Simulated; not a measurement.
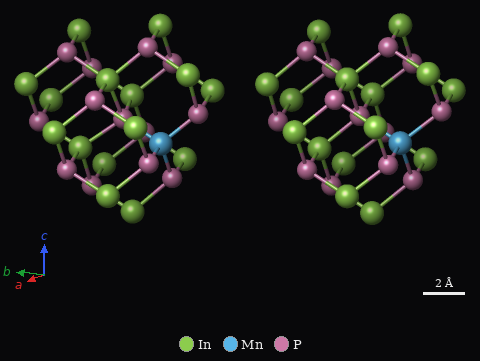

Two geometries of a defect cell of composition In₃₁MnP₃₂, drawn at one scale. One is the start of a relaxation, the other its converged end. The picture is a ball-and-stick view of the atoms within 5.8 Å of the atom that moves most (axes of the cell of the calculation (origin shifted)), seen from a free direction.

The calculation used DFT, PBEsol, PAW, plane waves. (plane-wave cutoff 420 eV; k-point mesh 1 × 1 × 1; mesh shifted by (0.25, 0.25, 0.25); collinear spin; atoms relaxed in a fixed cell; force threshold 0.03 eV/Å; at most 80 steps)

Which one is relaxed?

The left one is the relaxed one. The atoms of the start lie slightly off their symmetric places, so part of the fall in energy undoes that. A P atom moves most: 0.23 Å along [−1 −1 −1]. Largest moves by element: P 0.23 Å, In 0.11 Å, Mn 0.04 Å. The cell doesn't change. Some distances before and after: Mn–P 2.568 → 2.359 Å, Mn–P 2.524 → 2.360 Å, In–P 2.483 → 2.554 Å, In–P 2.588 → 2.546 Å. Bond angles that change, for instance: P–In–P 108.7° → 115.0°, In–P–In 109.9° → 104.8°, In–P–Mn 108.8° → 113.8°. Over 3 geometry steps the energy falls by 0.746 eV per cell of the calculation. Largest force component: 0.77 eV/Å at the start, 0.026 eV/Å at the end.

Run time: the PBEsol relaxation behind this (64 atoms in its input) needed 7.3 s of wall time on one NVIDIA GB200 GPU, with 8 threads of Arm Neoverse V2. The command was `dft run in.yaml --threads 8 --pin off --max-ram 118750MiB --runs-dir r --events-out ev --progress --plain --backend cuda --devices 0, --max-vram 170GiB`. The host was shared, so the time is rough. The program was a development build.
